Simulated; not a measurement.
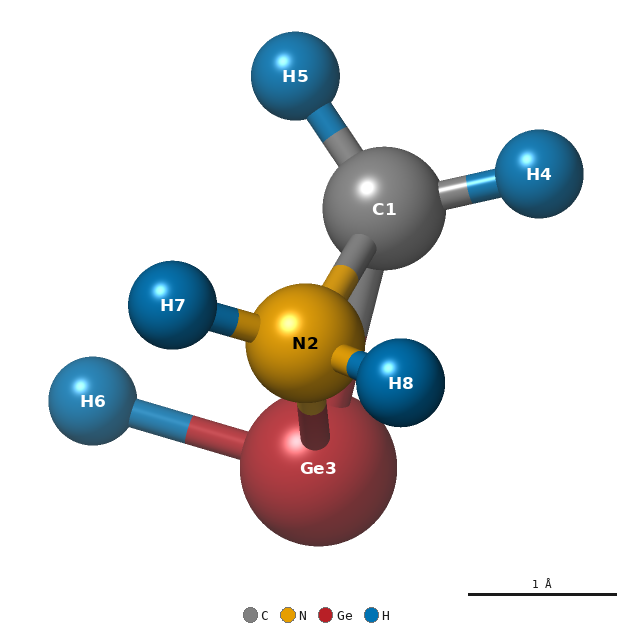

Orthographic view with a scale bar. The geometry was computed by an optimisation with PBE0-D4/def2-TZVP. No frequency run is at hand to confirm it as a minimum.

Write Cartesian coordinates in Å in the frame of the picture: x to the right, y up, z towards the viewer, origin at the mean of the atomic positions.

```xyz
8
CH5GeN
C    0.48   0.58  -0.29
N   -0.06  -0.33   0.75
Ge   0.03  -1.17  -1.18
H    1.52   0.82  -0.11
H   -0.12   1.48  -0.41
H   -1.49  -0.72  -1.37
H   -0.95  -0.07   1.13
H    0.59  -0.59   1.48
```

Run time: the PBE0-D4/def2-TZVP run behind this (8 atoms in its input) needed 23 s (wall time) on 2 threads of Arm Neoverse V1. The host was shared, so the time is rough. The program was a development build.
